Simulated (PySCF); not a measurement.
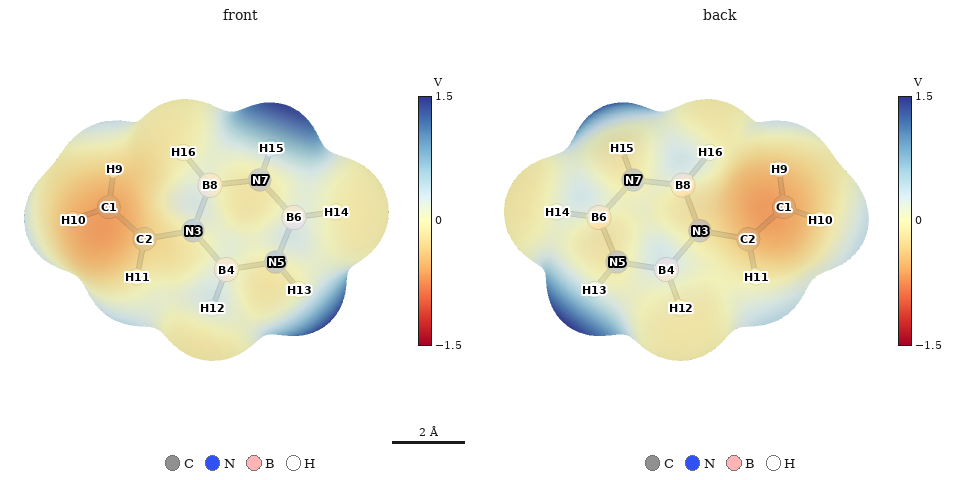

*C$_{2}$H$_{8}$B$_{3}$N$_{3}$. The molecular electrostatic potential painted on the density surface at 0.001 e/bohr³, seen from the front and from behind; red is negative and blue positive.*

Geometry: PBE0-D3(BJ)/def2-SVP.

Computed with PySCF, B3LYP/def2-SVPD, SCF density, gas phase.

The calculation's input:

```
{"job": {"kind": "uv", "xc": "B3LYP", "basis": "def2-SVPD", "ip": true, "dynamic": false}, "charge": 0, "multiplicity": 1}
C      2.813697    -0.179883     0.478658
C      1.796191     0.587688     0.079694
N      0.430515     0.248123    -0.002746
B     -0.455628     1.174963    -0.658437
N     -1.834752     0.851030    -0.781540
B     -2.392231    -0.356212    -0.270334
N     -1.490137    -1.243485     0.387327
B     -0.102425    -0.975738     0.545734
H      2.689188    -1.214162     0.802339
H      3.820941     0.238837     0.486480
H      1.997863     1.613274    -0.245366
H     -0.020493     2.213905    -1.096892
H     -2.441110     1.512267    -1.248304
H     -3.567429    -0.613117    -0.383083
H     -1.852599    -2.103439     0.777462
H      0.598671    -1.756962     1.137419
```

Command:

```sh
OMP_NUM_THREADS=1 python probes_run.py task.json out
```

### Which sites attract a positive test charge, and which a negative one?

A positive charge is drawn to the negative regions and a negative charge to the positive ones. The most negative region (about −0.7 V) lies over the π face of C1 and C2, the most positive (about +1.4 V) over H13 and H15.

### What dipole moment does the calculation give?

Its dipole moment is 1.08 D.

Cost: the TDDFT B3LYP/def2-SVPD run behind this (16 atoms in its input) took 68 s on one thread of Arm Neoverse V2, with a peak memory of 0.99 GiB. The host was shared with other jobs, which can slow a run.
